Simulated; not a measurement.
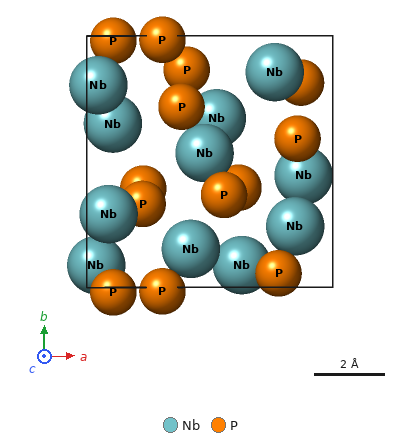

Figure 1. The input geometry (spheres-only view of the cell of the calculation, along the c axis). An atom can appear more than once, as a periodic image.

# Molecular dynamics of NbP (part 1 of 2)

- system: NbP (disordered cell, 22 atoms in the cell)
- method: DFT PBE, scalar-relativistic, plane waves, PAW, no spin polarisation

It belongs to a series of runs on one base structure; here: Langevin dynamics at 960 K from the last frame before.

Output
```
Warning: scf.convergence.dr2_threshold = 1e-5 eV is looser than this run's default, which is 1e-7 eV or tighter. The error in the forces grows as the threshold's square root, so leave the key out unless less accurate forces are enough
Warning: output.stress: scf.convergence.dr2_threshold = 1e-5 eV is looser than the 2.2e-9 eV advised for a printed stress (1e-10 eV for each atom of the cell: 22). What an SCF threshold leaves in a stress goes as its square root, and in the free energy as the threshold itself, and one threshold admits the most on a small cell: of the crystals measured, under no hybrid functional and no lock of the moments, on runs that ended without the residual-converged pass, on stresses that held no estimate of that error, the worst erred by over 100 MPa in a component at 1e-7 eV an atom and by under 5 at 1e-10. Set scf.convergence.dr2_threshold to 2.2e-9 eV or tighter. The threshold is an SCF's pass mark: one that does not reach it within its budget of iterations ends unconverged, or closes short of it on a stop that the run arms, and scf.convergence.dr2_threshold's page says what that costs each kind of run
Engine: dft, x86_64-unknown-linux-gnu
Pseudopotentials: kind: paw
Pseudopotential: Nb, paw, valence charge 13, recommended cutoff 420 eV (normal), Nb.paw
Pseudopotential: P, paw, valence charge 5, recommended cutoff 420 eV (normal), P.paw
Functional definition: PBE
  parameter kappa = 0.804
  parameter beta = 0.06672455060314922
  exchange = pbe_x(kappa = kappa, mu = beta*pi^2/3)
  correlation = pbe_c(beta = beta)
Crystal: 22 atoms, lattice volume = 366.150 Å³
Basis set: ecut = 420 eV, 7133 PW (Γ)
Bands: 121, of which v1, the nominal top of the filled ones, is band 99 counted from 1 (98 counted from 0)
Symmetry: 1 space group operations
k-points: 1
Non-local potential: Nb, projectors of the file, l = 0: 3, l = 1: 2, l = 2: 2, l = 3: 1
Non-local potential: P, projectors of the file, l = 0: 2, l = 1: 2, l = 2: 2
PAW form: soft (Blöchl's): semilocal exchange-correlation on the pseudo side does not see the compensation charge
PAW one-centre angular grid: Nb, 590 points (default); XC on 64 Gauss nodes
PAW one-centre angular grid: P, 110 points (default); XC on 64 Gauss nodes
Initial density: superposition of atomic densities (neutral atoms: chi_scale 0, normalization atom), corrected by the library's trained network
Initial wavefunctions: pseudopotential atomic-orbital guess
Functional: x = pbe(κ = 0.804, μ = 0.2195149727645171), c = pbe(β = 0.06672455060314922)
SCF iter   1: F=—  HF=-58393.036367 eV  |F-HF|=—  |Δ(HF+E_count)|=         —  Δρ=9.95e-3  dr2=7.12e-1  ethr=1.77e-3  ⟨swp⟩=7.0  Hψ=511  notcnv=0
preconditioner: auto → Kerker (q_TF=auto, 2.463 Å⁻¹)  [metal: Δε(μ)=0.098 eV  Ē_g=6.019 eV  σ=0.083 eV  W_gap=0.29  n_scr=82 (ndim 8)  ℏωp=20.4 eV  f_vac=0.000  D(μ)=19.53/eV (n_scr^D=178)]
SCF iter   2: F=—  HF=-58392.982849 eV  |F-HF|=—  |Δ(HF+E_count)|=   5.35e-2  Δρ=5.43e-3  dr2=1.98e-1  ethr=3.60e-4  ⟨swp⟩=1.0  Hψ=140  notcnv=0
SCF iter   3: F=—  HF=-58392.962488 eV  |F-HF|=—  |Δ(HF+E_count)|=   2.04e-2  Δρ=9.87e-4  dr2=6.89e-3  ethr=1.00e-4  ⟨swp⟩=2.0  Hψ=169  notcnv=0
SCF iter   4: F=—  HF=-58392.961789 eV  |F-HF|=—  |Δ(HF+E_count)|=   6.98e-4  Δρ=3.01e-4  dr2=7.03e-4  ethr=3.48e-6  ⟨swp⟩=2.0  Hψ=136  notcnv=0
SCF iter   5: F=—  HF=-58392.961726 eV  |F-HF|=—  |Δ(HF+E_count)|=   6.32e-5  Δρ=9.15e-5  dr2=5.71e-5  ethr=3.55e-7  ⟨swp⟩=2.0  Hψ=149  notcnv=0
SCF iter   6: F=-58392.961725 eV  HF=-58392.961727 eV  |F-HF|=1.47e-6  |Δ(HF+E_count)|=   8.52e-7  Δρ=2.49e-5  dr2=4.85e-6  ethr=5.05e-9  ⟨swp⟩=4.0  Hψ=386  notcnv=0
SCF 1 converged in 6 iterations: F = -58392.961725 eV  dr2 = 4.85e-6
  greatest PAW one-centre occupation: 0.998 electrons in one spin orbital (limit 2), on the Nb atom at site 1 (counted from 0), in its partial waves of l = 0
md step     0: t =     0.00 fs  T =   916.4 K  F+E_penalty+E_count = -58392.96172540 eV  E_kin = 2.605882 eV  P_inst = 5.9634 GPa  (6 SCF iters)
Initial density: handed on by an earlier stage of this run
Initial wavefunctions: those handed on with the density
iter 1 solved again at ethr=4.21e-5 eV; its pass at ethr=3.10e-3 eV (dr2=8.35e-2 eV) is discarded
SCF iter   1: F=—  HF=-58393.077445 eV  |F-HF|=—  |Δ(HF+E_count)|=         —  Δρ=3.23e-3  dr2=8.42e-2  ethr=4.21e-5  ⟨swp⟩=1.0  Hψ=640  notcnv=0
preconditioner: auto → Kerker (q_TF=auto, 2.463 Å⁻¹)  [metal: Δε(μ)=0.114 eV  Ē_g=6.025 eV  σ=0.083 eV  W_gap=0.33  n_scr=82 (ndim 8)  ℏωp=20.4 eV  f_vac=0.000  D(μ)=19.83/eV (n_scr^D=182)]
SCF iter   2: F=—  HF=-58393.069933 eV  |F-HF|=—  |Δ(HF+E_count)|=   7.51e-3  Δρ=1.75e-3  dr2=2.26e-2  ethr=4.21e-5  ⟨swp⟩=1.0  Hψ=121  notcnv=0
SCF iter   3: F=—  HF=-58393.066880 eV  |F-HF|=—  |Δ(HF+E_count)|=   3.05e-3  Δρ=2.39e-4  dr2=2.83e-4  ethr=1.14e-5  ⟨swp⟩=2.0  Hψ=143  notcnv=0
SCF iter   4: F=—  HF=-58393.066897 eV  |F-HF|=—  |Δ(HF+E_count)|=   1.77e-5  Δρ=5.33e-5  dr2=1.40e-5  ethr=1.43e-7  ⟨swp⟩=2.0  Hψ=178  notcnv=0
iter 5 did not close the SCF: its close was put off for the readings that it lacked (scf_convergence_deferred on its scf_iter line)
SCF iter   5: F=-58393.066896 eV  HF=-58393.066896 eV  |F-HF|=4.73e-7  |Δ(HF+E_count)|=   1.06e-6  Δρ=1.04e-5  dr2=9.33e-7  ethr=7.06e-9  ⟨swp⟩=2.0  Hψ=183  notcnv=0
SCF iter   6: F=-58393.066896 eV  HF=-58393.066896 eV  |F-HF|=4.07e-8  |Δ(HF+E_count)|=   6.30e-8  Δρ=3.58e-6  dr2=1.03e-7  ethr=4.71e-10  ⟨swp⟩=1.0  Hψ=291  notcnv=0
SCF 2 converged in 6 iterations: F = -58393.066896 eV  dr2 = 1.03e-7
md step     1: t =     3.00 fs  T =   977.4 K  F+E_penalty+E_count = -58393.06689602 eV  E_kin = 2.779466 eV  P_inst = 5.8969 GPa  (6 SCF iters)
[... from here on the SCF iterations and repeated set-up lines of each step are left out, up to the last step ...]
SCF 3 converged in 6 iterations: F = -58393.301594 eV  dr2 = 7.75e-8
md step     2: t =     6.00 fs  T =   978.2 K  F+E_penalty+E_count = -58393.30159381 eV  E_kin = 2.781783 eV  P_inst = 5.6098 GPa  (6 SCF iters)
SCF 4 converged in 6 iterations: F = -58393.641124 eV  dr2 = 8.76e-8
md step     3: t =     9.00 fs  T =  1137.8 K  F+E_penalty+E_count = -58393.64112380 eV  E_kin = 3.235687 eV  P_inst = 5.3364 GPa  (6 SCF iters)
SCF 5 converged in 6 iterations: F = -58394.026179 eV  dr2 = 1.64e-7
md step     4: t =    12.00 fs  T =  1195.3 K  F+E_penalty+E_count = -58394.02617880 eV  E_kin = 3.399037 eV  P_inst = 4.9440 GPa  (6 SCF iters)
SCF 6 converged in 4 iterations: F = -58394.432289 eV  dr2 = 8.23e-7
md step     5: t =    15.00 fs  T =  1555.3 K  F+E_penalty+E_count = -58394.43228874 eV  E_kin = 4.422791 eV  P_inst = 4.7548 GPa  (4 SCF iters)
SCF 7 converged in 4 iterations: F = -58394.815872 eV  dr2 = 1.19e-6
md step     6: t =    18.00 fs  T =  1530.6 K  F+E_penalty+E_count = -58394.81587183 eV  E_kin = 4.352664 eV  P_inst = 4.2249 GPa  (4 SCF iters)
SCF 8 converged in 4 iterations: F = -58395.126473 eV  dr2 = 7.13e-7
md step     7: t =    21.00 fs  T =  1504.1 K  F+E_penalty+E_count = -58395.12647299 eV  E_kin = 4.277212 eV  P_inst = 3.7542 GPa  (4 SCF iters)
SCF 9 converged in 4 iterations: F = -58395.350959 eV  dr2 = 9.83e-7
md step     8: t =    24.00 fs  T =  1705.7 K  F+E_penalty+E_count = -58395.35095904 eV  E_kin = 4.850611 eV  P_inst = 3.5192 GPa  (4 SCF iters)
SCF 10 converged in 3 iterations: F = -58395.408883 eV  dr2 = 9.08e-6
md step     9: t =    27.00 fs  T =  1582.9 K  F+E_penalty+E_count = -58395.40888265 eV  E_kin = 4.501398 eV  P_inst = 3.1441 GPa  (3 SCF iters)
SCF 11 converged in 6 iterations: F = -58395.269808 eV  dr2 = 4.57e-7
md step    10: t =    30.00 fs  T =  1457.7 K  F+E_penalty+E_count = -58395.26980776 eV  E_kin = 4.145359 eV  P_inst = 2.9987 GPa  (6 SCF iters)
SCF 12 converged in 4 iterations: F = -58395.031041 eV  dr2 = 1.28e-6
md step    11: t =    33.00 fs  T =  1186.6 K  F+E_penalty+E_count = -58395.03104107 eV  E_kin = 3.374398 eV  P_inst = 2.8700 GPa  (4 SCF iters)
SCF 13 converged in 4 iterations: F = -58394.878340 eV  dr2 = 1.60e-6
md step    12: t =    36.00 fs  T =  1228.2 K  F+E_penalty+E_count = -58394.87834020 eV  E_kin = 3.492699 eV  P_inst = 2.9025 GPa  (4 SCF iters)
SCF 14 converged in 4 iterations: F = -58394.839416 eV  dr2 = 1.31e-6
md step    13: t =    39.00 fs  T =  1153.7 K  F+E_penalty+E_count = -58394.83941627 eV  E_kin = 3.280748 eV  P_inst = 2.7655 GPa  (4 SCF iters)
SCF 15 converged in 3 iterations: F = -58394.894900 eV  dr2 = 9.26e-6
md step    14: t =    42.00 fs  T =  1170.0 K  F+E_penalty+E_count = -58394.89489984 eV  E_kin = 3.327069 eV  P_inst = 2.6263 GPa  (3 SCF iters)
SCF 16 converged in 4 iterations: F = -58395.026033 eV  dr2 = 1.04e-6
md step    15: t =    45.00 fs  T =  1069.4 K  F+E_penalty+E_count = -58395.02603307 eV  E_kin = 3.041160 eV  P_inst = 2.2939 GPa  (4 SCF iters)
SCF 17 converged in 4 iterations: F = -58395.206904 eV  dr2 = 9.68e-7
md step    16: t =    48.00 fs  T =  1016.3 K  F+E_penalty+E_count = -58395.20690436 eV  E_kin = 2.889980 eV  P_inst = 1.9819 GPa  (4 SCF iters)
SCF 18 converged in 4 iterations: F = -58395.424312 eV  dr2 = 1.02e-6
md step    17: t =    51.00 fs  T =  1078.1 K  F+E_penalty+E_count = -58395.42431234 eV  E_kin = 3.065826 eV  P_inst = 1.7630 GPa  (4 SCF iters)
SCF 19 converged in 3 iterations: F = -58395.648961 eV  dr2 = 9.68e-6
md step    18: t =    54.00 fs  T =  1138.0 K  F+E_penalty+E_count = -58395.64896081 eV  E_kin = 3.236136 eV  P_inst = 1.5310 GPa  (3 SCF iters)
SCF 20 converged in 4 iterations: F = -58395.852279 eV  dr2 = 9.19e-7
md step    19: t =    57.00 fs  T =  1137.3 K  F+E_penalty+E_count = -58395.85227880 eV  E_kin = 3.234286 eV  P_inst = 1.2673 GPa  (4 SCF iters)
SCF 21 converged in 6 iterations: F = -58396.012376 eV  dr2 = 1.16e-7
md step    20: t =    60.00 fs  T =  1261.6 K  F+E_penalty+E_count = -58396.01237592 eV  E_kin = 3.587741 eV  P_inst = 1.1704 GPa  (6 SCF iters)
SCF 22 converged in 3 iterations: F = -58396.115760 eV  dr2 = 9.58e-6
md step    21: t =    63.00 fs  T =  1154.9 K  F+E_penalty+E_count = -58396.11575961 eV  E_kin = 3.284303 eV  P_inst = 0.9649 GPa  (3 SCF iters)
SCF 23 converged in 4 iterations: F = -58396.192823 eV  dr2 = 8.03e-7
md step    22: t =    66.00 fs  T =  1110.2 K  F+E_penalty+E_count = -58396.19282348 eV  E_kin = 3.157112 eV  P_inst = 0.8306 GPa  (4 SCF iters)
SCF 24 converged in 4 iterations: F = -58396.283400 eV  dr2 = 8.75e-7
md step    23: t =    69.00 fs  T =  1177.5 K  F+E_penalty+E_count = -58396.28339999 eV  E_kin = 3.348559 eV  P_inst = 0.7659 GPa  (4 SCF iters)
SCF 25 converged in 4 iterations: F = -58396.376714 eV  dr2 = 1.03e-6
md step    24: t =    72.00 fs  T =  1164.7 K  F+E_penalty+E_count = -58396.37671367 eV  E_kin = 3.312095 eV  P_inst = 0.6622 GPa  (4 SCF iters)
SCF 26 converged in 3 iterations: F = -58396.449693 eV  dr2 = 9.14e-6
md step    25: t =    75.00 fs  T =  1181.7 K  F+E_penalty+E_count = -58396.44969269 eV  E_kin = 3.360504 eV  P_inst = 0.6451 GPa  (3 SCF iters)
SCF 27 converged in 4 iterations: F = -58396.477390 eV  dr2 = 2.30e-6
md step    26: t =    78.00 fs  T =  1300.1 K  F+E_penalty+E_count = -58396.47738963 eV  E_kin = 3.697108 eV  P_inst = 0.8183 GPa  (4 SCF iters)
SCF 28 converged in 4 iterations: F = -58396.463297 eV  dr2 = 1.53e-6
md step    27: t =    81.00 fs  T =  1333.5 K  F+E_penalty+E_count = -58396.46329675 eV  E_kin = 3.792242 eV  P_inst = 0.9784 GPa  (4 SCF iters)
SCF 29 converged in 4 iterations: F = -58396.446160 eV  dr2 = 1.64e-6
md step    28: t =    84.00 fs  T =  1227.6 K  F+E_penalty+E_count = -58396.44615999 eV  E_kin = 3.491079 eV  P_inst = 1.0261 GPa  (4 SCF iters)
SCF 30 converged in 4 iterations: F = -58396.487024 eV  dr2 = 1.04e-6
md step    29: t =    87.00 fs  T =  1408.9 K  F+E_penalty+E_count = -58396.48702406 eV  E_kin = 4.006375 eV  P_inst = 1.2349 GPa  (4 SCF iters)
SCF 31 converged in 6 iterations: F = -58396.544817 eV  dr2 = 1.69e-7
md step    30: t =    90.00 fs  T =  1432.5 K  F+E_penalty+E_count = -58396.54481727 eV  E_kin = 4.073626 eV  P_inst = 1.2695 GPa  (6 SCF iters)
SCF 32 converged in 4 iterations: F = -58396.593003 eV  dr2 = 1.01e-6
md step    31: t =    93.00 fs  T =  1468.7 K  F+E_penalty+E_count = -58396.59300337 eV  E_kin = 4.176611 eV  P_inst = 1.3265 GPa  (4 SCF iters)
SCF 33 converged in 3 iterations: F = -58396.637077 eV  dr2 = 8.72e-6
md step    32: t =    96.00 fs  T =  1514.7 K  F+E_penalty+E_count = -58396.63707673 eV  E_kin = 4.307485 eV  P_inst = 1.3880 GPa  (3 SCF iters)
SCF 34 converged in 3 iterations: F = -58396.680587 eV  dr2 = 8.36e-6
md step    33: t =    99.00 fs  T =  1356.8 K  F+E_penalty+E_count = -58396.68058711 eV  E_kin = 3.858356 eV  P_inst = 1.2405 GPa  (3 SCF iters)
SCF 35 converged in 3 iterations: F = -58396.753259 eV  dr2 = 9.61e-6
md step    34: t =   102.00 fs  T =  1370.8 K  F+E_penalty+E_count = -58396.75325852 eV  E_kin = 3.898090 eV  P_inst = 1.1428 GPa  (3 SCF iters)
SCF 36 converged in 4 iterations: F = -58396.836514 eV  dr2 = 1.02e-6
md step    35: t =   105.00 fs  T =  1345.9 K  F+E_penalty+E_count = -58396.83651407 eV  E_kin = 3.827346 eV  P_inst = 0.9403 GPa  (4 SCF iters)
SCF 37 converged in 3 iterations: F = -58396.882553 eV  dr2 = 7.94e-6
md step    36: t =   108.00 fs  T =  1283.5 K  F+E_penalty+E_count = -58396.88255343 eV  E_kin = 3.649803 eV  P_inst = 0.7309 GPa  (3 SCF iters)
SCF 38 converged in 4 iterations: F = -58396.890040 eV  dr2 = 1.51e-6
md step    37: t =   111.00 fs  T =  1168.0 K  F+E_penalty+E_count = -58396.89004044 eV  E_kin = 3.321533 eV  P_inst = 0.5617 GPa  (4 SCF iters)
SCF 39 converged in 4 iterations: F = -58396.898460 eV  dr2 = 2.07e-6
md step    38: t =   114.00 fs  T =  1178.5 K  F+E_penalty+E_count = -58396.89845969 eV  E_kin = 3.351369 eV  P_inst = 0.5371 GPa  (4 SCF iters)
SCF 40 converged in 3 iterations: F = -58396.902930 eV  dr2 = 7.14e-6
md step    39: t =   117.00 fs  T =  1183.2 K  F+E_penalty+E_count = -58396.90293030 eV  E_kin = 3.364623 eV  P_inst = 0.5395 GPa  (3 SCF iters)
SCF 41 converged in 6 iterations: F = -58396.932312 eV  dr2 = 2.57e-7
md step    40: t =   120.00 fs  T =  1309.4 K  F+E_penalty+E_count = -58396.93231156 eV  E_kin = 3.723504 eV  P_inst = 0.6041 GPa  (6 SCF iters)
SCF 42 converged in 4 iterations: F = -58396.975775 eV  dr2 = 1.02e-6
md step    41: t =   123.00 fs  T =  1325.2 K  F+E_penalty+E_count = -58396.97577456 eV  E_kin = 3.768429 eV  P_inst = 0.5604 GPa  (4 SCF iters)
SCF 43 converged in 4 iterations: F = -58397.004446 eV  dr2 = 8.89e-7
md step    42: t =   126.00 fs  T =  1229.3 K  F+E_penalty+E_count = -58397.00444581 eV  E_kin = 3.495734 eV  P_inst = 0.4947 GPa  (4 SCF iters)
SCF 44 converged in 4 iterations: F = -58396.991079 eV  dr2 = 1.17e-6
md step    43: t =   129.00 fs  T =  1326.3 K  F+E_penalty+E_count = -58396.99107906 eV  E_kin = 3.771680 eV  P_inst = 0.7322 GPa  (4 SCF iters)
SCF 45 converged in 4 iterations: F = -58396.910975 eV  dr2 = 1.72e-6
md step    44: t =   132.00 fs  T =  1317.5 K  F+E_penalty+E_count = -58396.91097481 eV  E_kin = 3.746707 eV  P_inst = 1.0697 GPa  (4 SCF iters)
SCF 46 converged in 4 iterations: F = -58396.820530 eV  dr2 = 1.73e-6
md step    45: t =   135.00 fs  T =  1225.0 K  F+E_penalty+E_count = -58396.82053038 eV  E_kin = 3.483664 eV  P_inst = 1.3867 GPa  (4 SCF iters)
SCF 47 converged in 4 iterations: F = -58396.731387 eV  dr2 = 6.35e-7
md step    46: t =   138.00 fs  T =  1102.7 K  F+E_penalty+E_count = -58396.73138708 eV  E_kin = 3.135704 eV  P_inst = 1.6517 GPa  (4 SCF iters)
SCF 48 converged in 4 iterations: F = -58396.648333 eV  dr2 = 5.90e-7
md step    47: t =   141.00 fs  T =  1081.2 K  F+E_penalty+E_count = -58396.64833273 eV  E_kin = 3.074591 eV  P_inst = 2.0048 GPa  (4 SCF iters)
SCF 49 converged in 4 iterations: F = -58396.615652 eV  dr2 = 1.22e-6
md step    48: t =   144.00 fs  T =  1104.9 K  F+E_penalty+E_count = -58396.61565241 eV  E_kin = 3.141966 eV  P_inst = 2.3544 GPa  (4 SCF iters)
SCF 50 converged in 4 iterations: F = -58396.624235 eV  dr2 = 1.62e-6
md step    49: t =   147.00 fs  T =  1072.5 K  F+E_penalty+E_count = -58396.62423505 eV  E_kin = 3.049784 eV  P_inst = 2.5838 GPa  (4 SCF iters)
SCF 51 converged in 6 iterations: F = -58396.656651 eV  dr2 = 1.64e-7
md step    50: t =   150.00 fs  T =  1120.6 K  F+E_penalty+E_count = -58396.65665107 eV  E_kin = 3.186588 eV  P_inst = 2.8146 GPa  (6 SCF iters)
SCF 52 converged in 4 iterations: F = -58396.708410 eV  dr2 = 1.73e-6
md step    51: t =   153.00 fs  T =  1266.7 K  F+E_penalty+E_count = -58396.70841009 eV  E_kin = 3.602263 eV  P_inst = 3.0488 GPa  (4 SCF iters)
SCF 53 converged in 4 iterations: F = -58396.766976 eV  dr2 = 1.05e-6
md step    52: t =   156.00 fs  T =  1215.6 K  F+E_penalty+E_count = -58396.76697629 eV  E_kin = 3.456737 eV  P_inst = 3.0848 GPa  (4 SCF iters)
SCF 54 converged in 3 iterations: F = -58396.825848 eV  dr2 = 8.51e-6
md step    53: t =   159.00 fs  T =  1392.9 K  F+E_penalty+E_count = -58396.82584815 eV  E_kin = 3.961046 eV  P_inst = 3.2943 GPa  (3 SCF iters)
iter 1 solved again at ethr=3.22e-5 eV; its pass at ethr=3.10e-3 eV (dr2=6.37e-2 eV) is discarded
SCF iter   1: F=—  HF=-58396.909790 eV  |F-HF|=—  |Δ(HF+E_count)|=         —  Δρ=3.23e-3  dr2=6.37e-2  ethr=3.22e-5  ⟨swp⟩=1.0  Hψ=634  notcnv=0
preconditioner: auto → Kerker (q_TF=auto, 2.463 Å⁻¹)  [metal: Δε(μ)=0.091 eV  Ē_g=6.016 eV  σ=0.083 eV  W_gap=0.27  n_scr=82 (ndim 8)  ℏωp=20.4 eV  f_vac=0.000  D(μ)=15.47/eV (n_scr^D=130)]
SCF iter   2: F=—  HF=-58396.902867 eV  |F-HF|=—  |Δ(HF+E_count)|=   6.92e-3  Δρ=1.83e-3  dr2=2.02e-2  ethr=3.22e-5  ⟨swp⟩=1.0  Hψ=121  notcnv=0
SCF iter   3: F=—  HF=-58396.899534 eV  |F-HF|=—  |Δ(HF+E_count)|=   3.33e-3  Δρ=2.35e-4  dr2=3.64e-4  ethr=1.02e-5  ⟨swp⟩=2.0  Hψ=153  notcnv=0
SCF iter   4: F=—  HF=-58396.899511 eV  |F-HF|=—  |Δ(HF+E_count)|=   2.25e-5  Δρ=5.51e-5  dr2=2.21e-5  ethr=1.84e-7  ⟨swp⟩=2.0  Hψ=172  notcnv=0
iter 5 did not close the SCF: its close was put off for the readings that it lacked (scf_convergence_deferred on its scf_iter line)
SCF iter   5: F=-58396.899509 eV  HF=-58396.899509 eV  |F-HF|=4.78e-7  |Δ(HF+E_count)|=   1.69e-6  Δρ=1.38e-5  dr2=1.54e-6  ethr=1.12e-8  ⟨swp⟩=3.0  Hψ=182  notcnv=0
SCF iter   6: F=-58396.899509 eV  HF=-58396.899509 eV  |F-HF|=4.43e-8  |Δ(HF+E_count)|=   2.29e-8  Δρ=4.53e-6  dr2=1.90e-7  ethr=7.76e-10  ⟨swp⟩=2.0  Hψ=333  notcnv=0
SCF 55 converged in 6 iterations: F = -58396.899509 eV  dr2 = 1.90e-7
  greatest PAW one-centre occupation: 0.998 electrons in one spin orbital (limit 2), on the Nb atom at site 9 (counted from 0), in its partial waves of l = 0
md step    54: t =   162.00 fs  T =  1445.5 K  F+E_penalty+E_count = -58396.89950932 eV  E_kin = 4.110710 eV  P_inst = 3.3483 GPa  (6 SCF iters)
```

Timing: the PBE dynamics run behind this (22 atoms in its input) took 5 min of wall time on 2 threads of AMD EPYC (Zen 3), with a peak memory of 0.58 GiB. Launch command: `dft run input.yaml --threads 2 --pin off --max-ram 5120MiB --backend cpu --events-out ev --progress --plain --runs-dir out`. The host was shared, so the time is rough. The program was a development build.
